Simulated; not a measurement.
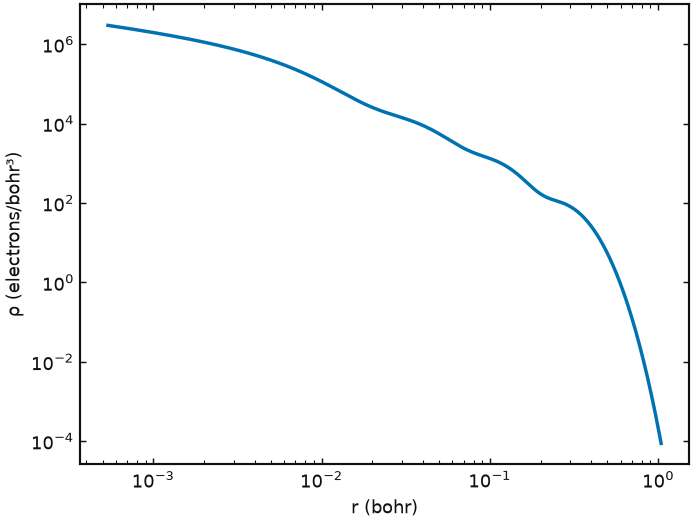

The neptunium ion Np⁴⁴⁺; electrons: [Kr] 4d10 4f3 (4f5/2: 3). All numbers are computed, not measured: Dirac Kohn-Sham, LDA (Slater exchange, Perdew-Wang correlation), spin-unpolarised, spherical densities, point nucleus (the in-house radial solver).

The plot shows the electron density ρ(r) on a logarithmic scale.

Describe it and give its main numbers.

The density falls from 3.0×10⁶ electrons/bohr³ at the inner end (r = 0.00054 bohr) to 0.001 at r = 0.930 bohr, a common measure of the size of an atom or ion. The steps in the slope mark the shells; the radial density has its minima at 0.018, 0.074 and 0.22 bohr.

Run time: the run behind this took 0.16 s (wall time) on one thread (processor not recorded).
